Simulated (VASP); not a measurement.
```xyz
6
Lattice="4.2417 0.0000 0.0000 -2.1208 3.6734 0.0000 0.0000 0.0000 10.3577" Properties=species:S:1:pos:R:3 pbc="T T T"
Ge    0.0000    0.0000    9.1341
Ge    2.1209    1.2245    5.5468
Ge    0.0000    2.4490    4.8110
Ge    0.0000    0.0000    1.2237
Sn    0.0000    2.4490    2.1546
Sn    2.1209    1.2245    8.2031
```

Space group P-3m1; a generated structure, not necessarily the stable one.

The calculation used VASP, Kohn-Sham DFT of a periodic cell, PBEsol, VASP PAW PBE potentials, recommended.

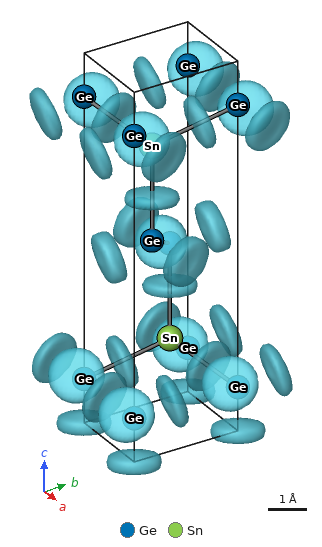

SnGe$_{2}$. Isosurface of the ELF at 0.6 (cyan), seen slightly off an axis. Core shells and regions of very low density are left out. Sticks mark near contacts.

In a PAW calculation such maps are meaningful between the atoms, not at the nuclei.

Identify the bonds, lone pairs and shells in this picture.

Answer. The ELF exceeds this value in four regions between bonded Ge–Ge atoms (shared pairs) and eight regions between bonded Ge–Sn atoms (shared pairs), counted in one cell of 6 atoms. Regions shared between cells count once.

Values along some short contacts:
Ge–Ge (2.45 Å): the ELF peaks at about 0.75 between the atoms. Sn–Ge (2.62 Å): the ELF peaks at about 0.70 between the atoms.

The PBEsol single point behind this (6 atoms in its input) took 93 s on one MPI rank of Intel Xeon 6975P-C (Granite Rapids). Launch command: `mpirun -np 1 vasp_std > vasp.out`. The host was shared, so the time is rough.
